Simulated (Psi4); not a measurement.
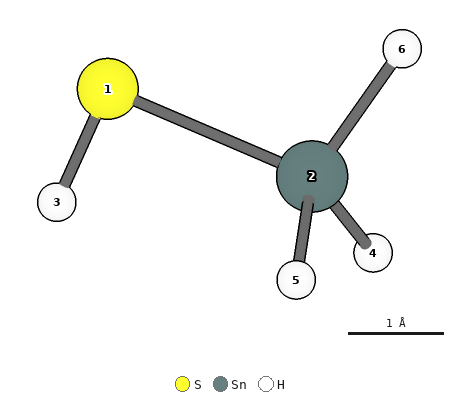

Figure 1. The structure (ball-and-stick view, seen at a tilt; atoms are numbered from 1 in the order of the input). Sticks mark near contacts.

## Run report: SnH4S, excited-state calculation

- system: SnH4S
- method: EOM-CC2/def2-SV(P), RHF (Psi4 1.11)

The run did not end well. The geometry comes from this level: PBE0-D4/def2-TZVP.

Log
```
=> Loading Basis Set <=

    Name: DEF2-SV(P)
    Role: ORBITAL
    Keyword: BASIS

    !!!  WARNING: ECP capability is in beta. Please check occupations closely.  !!!

         ---------------------------------------------------------
                                   SCF
                              RHF Reference
                        1 Threads,   1525 MiB Core
         ---------------------------------------------------------

  ==> Geometry <==

    Molecular point group: c1
    Full point group: C1

    Geometry (in Angstrom), charge = 0, multiplicity = 1:

       Center              X                  Y                   Z               Mass
    ------------   -----------------  -----------------  -----------------  -----------------
         S            1.066538716056    -1.072985999143     1.159664774776    31.972071174400
         SN          -0.279761283944     0.288514000857    -0.296435225224   119.902201630000
         H            1.168838716056    -2.079785999143     0.276464774776     1.007825032230
         H           -1.718361283944    -0.542785999143    -0.681535225224     1.007825032230
         H            0.595538716056     0.639014000857    -1.717735225224     1.007825032230
         H           -0.597161283944     1.697914000857     0.601064774776     1.007825032230

  Running in c1 symmetry.

  Rotational constants: A =      1.73878  B =      0.10720  C =      0.10598 [cm^-1]
  Rotational constants: A =  52127.34983  B =   3213.86869  C =   3177.30916 [MHz]
  Nuclear repulsion =  116.934173763172183

  Charge       = 0
  Multiplicity = 1
  Electrons    = 42
  Nalpha       = 21
  Nbeta        = 21

  ==> Algorithm <==

  SCF Algorithm Type is PK.
  DIIS enabled.
  MOM disabled.
  Fractional occupation disabled.
  Guess Type is SAD.
  Energy threshold   = 1.00e-10
  Density threshold  = 1.00e-10
  Integral threshold = 1.00e-12

  ==> Primary Basis <==

  Basis Set: DEF2-SV(P)
    Blend: DEF2-SV(P)
    Number of shells: 26
    Number of basis functions: 52
    Number of Cartesian functions: 55
    Spherical Harmonics?: true
    Max angular momentum: 2

  Core potential: DEF2-SV(P)
    Number of shells: 4
    Number of ECP primitives: 18
    Number of ECP core electrons: 28
    Max angular momentum: 3

  ==> Integral Setup <==

  Using in-core PK algorithm.
   Calculation information:
      Number of atoms:                   6
      Number of AO shells:              26
      Number of primitives:             57
      Number of atomic orbitals:        55
      Number of basis functions:        52

      Integral cutoff                 1.00e-12
      Number of threads:                 1

  Performing in-core PK
  Using 1900262 doubles for integral storage.
  We computed 60622 shell quartets total.
  Whereas there are 61776 unique shell quartets.

  ==> DiskJK: Disk-Based J/K Matrices <==

    J tasked:                  Yes
    K tasked:                  Yes
    wK tasked:                  No
    Memory [MiB]:             1144
    Schwarz Cutoff:          1E-12

  Minimum eigenvalue in the overlap matrix is 1.7184891640E-02.
  Reciprocal condition number of the overlap matrix is 4.3037401876E-03.
    Using symmetric orthogonalization.

  ==> Pre-Iterations <==

  SCF Guess: Superposition of Atomic Densities via on-the-fly atomic UHF (no occupation information).

   -------------------------
    Irrep   Nso     Nmo
   -------------------------
     A         52      52
   -------------------------
    Total      52      52
   -------------------------

  ==> Iterations <==

                        Total Energy        Delta E     RMS |[F,P]|

   @RHF iter SAD:  -611.23081126183945   -6.11231e+02   0.00000e+00
   @RHF iter   1:  -613.02936281097891   -1.79855e+00   4.29228e-03 DIIS/ADIIS
   @RHF iter   2:  -613.06076165378590   -3.13988e-02   1.38173e-03 DIIS/ADIIS
   @RHF iter   3:  -613.06384885995089   -3.08721e-03   2.80595e-04 DIIS/ADIIS
   @RHF iter   4:  -613.06415951474276   -3.10655e-04   7.72951e-05 DIIS
   @RHF iter   5:  -613.06418108995217   -2.15752e-05   1.88786e-05 DIIS
   @RHF iter   6:  -613.06418247658189   -1.38663e-06   4.49832e-06 DIIS
   @RHF iter   7:  -613.06418257119276   -9.46109e-08   1.09435e-06 DIIS
   @RHF iter   8:  -613.06418257778944   -6.59668e-09   2.78813e-07 DIIS
   @RHF iter   9:  -613.06418257823600   -4.46562e-10   6.29538e-08 DIIS
   @RHF iter  10:  -613.06418257826249   -2.64890e-11   1.59368e-08 DIIS
   @RHF iter  11:  -613.06418257826385   -1.36424e-12   4.39603e-09 DIIS
   @RHF iter  12:  -613.06418257826385    0.00000e+00   1.32302e-09 DIIS
   @RHF iter  13:  -613.06418257826408   -2.27374e-13   3.21925e-10 DIIS
   @RHF iter  14:  -613.06418257826408    0.00000e+00   8.69526e-11 DIIS
  Energy and wave function converged.

  ==> Post-Iterations <==

    Orbital Energies [Eh]
    ---------------------

    Doubly Occupied:

       1A    -91.909157     2A     -8.946212     3A     -6.633922
       4A     -6.632554     5A     -6.630228     6A     -5.885147
       7A     -4.075873     8A     -4.073596     9A     -4.073133
      10A     -1.345389    11A     -1.342932    12A     -1.342731
      13A     -1.336782    14A     -1.336488    15A     -0.946489
      16A     -0.674282    17A     -0.537017    18A     -0.467350
      19A     -0.457830    20A     -0.418036    21A     -0.367937

    Virtual:

      22A      0.100219    23A      0.144206    24A      0.154523
      25A      0.158369    26A      0.178933    27A      0.306035
      28A      0.339459    29A      0.339907    30A      0.371096
      31A      0.446467    32A      0.468021    33A      0.549641
      34A      0.584215    35A      0.591388    36A      0.656945
      37A      0.679721    38A      0.834082    39A      0.894263
      40A      0.937053    41A      0.937870    42A      1.003838
      43A      1.008489    44A      1.029999    45A      1.067167
      46A      1.091932    47A      1.315458    48A      1.354985
      49A     15.104442    50A     15.129401    51A     15.409422
      52A     52.232370

    Final Occupation by Irrep:
              A
    DOCC [    21 ]
    NA   [    21 ]
    NB   [    21 ]

  @RHF Final Energy:  -613.06418257826408

   => Energetics <=

    Nuclear Repulsion Energy =            116.9341737631721827
    One-Electron Energy =               -1161.1305424467859666
    Two-Electron Energy =                 431.1321861053497742
    Total Energy =                       -613.0641825782640808

Computation Completed

Properties will be evaluated at   0.000000,   0.000000,   0.000000 [a0]

Properties computed using the SCF density matrix

 Multipole Moments:

 ------------------------------------------------------------------------------------
     Multipole            Electronic (a.u.)      Nuclear  (a.u.)        Total (a.u.)
 ------------------------------------------------------------------------------------

 L = 1.  Multiply by 2.5417464519 to convert [e a0] to [Debye]
 Dipole X            :        -19.9047022           19.5751553           -0.3295469
 Dipole Y            :         21.0748172          -20.9875099            0.0873073
 Dipole Z            :        -20.4900767           19.8635170           -0.6265596
 Magnitude           :                                                    0.7133027

 ------------------------------------------------------------------------------------

	total time  =          2 seconds =       0.03 minutes
 MINTS: Wrapper to libmints.

   Calculation information:
      Number of threads:                 1
      Number of atoms:                   6
      Number of AO shells:              26
      Number of SO shells:              26
      Number of primitives:             57
      Number of atomic orbitals:        55
      Number of basis functions:        52

      Number of irreps:                  1
      Integral cutoff                 1.00e-12
      Number of functions per irrep: [  52 ]

 OEINTS: Overlap, kinetic, potential, dipole, and quadrupole integrals
         stored in file 35.

      Computing two-electron integrals...done
      Computed 868085 non-zero two-electron integrals.
        Stored in file 33.

	Wfn Parameters:
	--------------------
	Wavefunction         = EOM_CC2
	Number of irreps     = 1
	Number of MOs        = 52
	Number of active MOs = 28
	AO-Basis             = NONE
	Semicanonical        = false
	Reference            = RHF
	Print Level          = 1

	IRREP	# MOs	# FZDC	# DOCC	# SOCC	# VIRT	# FZVR
	-----	-----	------	------	------	------	------
	 A	   52	    24	    -3	    0	    31	    0
	Transforming integrals...
```

This output came from the following input.

The input (h4ssn.py)
```python
import psi4

psi4.set_memory(1600000000)
psi4.set_num_threads(1)
psi4.core.set_output_file('run.log', False)

geom = psi4.geometry("""
0 1
S      1.034300    -0.905300     1.261700
Sn    -0.312000     0.456200    -0.194400
H      1.136600    -1.912100     0.378500
H     -1.750600    -0.375100    -0.579500
H      0.563300     0.806700    -1.615700
H     -0.629400     1.865600     0.703100
units angstrom
symmetry c1
""")

options = {'basis': 'def2-SV(P)', 'scf_type': 'pk', 'num_frozen_docc': 24, 'roots_per_irrep': [1]}
psi4.set_options(options)

result = psi4.properties("eom-cc2", properties=['oscillator_strength'], molecule=geom)
print(f'eom-cc2 energy: {result:.10f} Eh')
```

Run as:
```bash
python h4ssn.py
```

Outcome

| quantity | value |
| --- | --- |
| outcome | ended with an error |
| hardware | 1 thread of Intel Xeon @ 2.50GHz (Skylake/Cascade Lake), 16 GiB of memory available, shared host |
| wall time | 3.3 s |
| peak memory | 0.2 GiB |

Diagnosis

Some settings of this run were drawn to be unusual or wrong (num_frozen_docc set to 24 (from 9)). The run ended with an error.
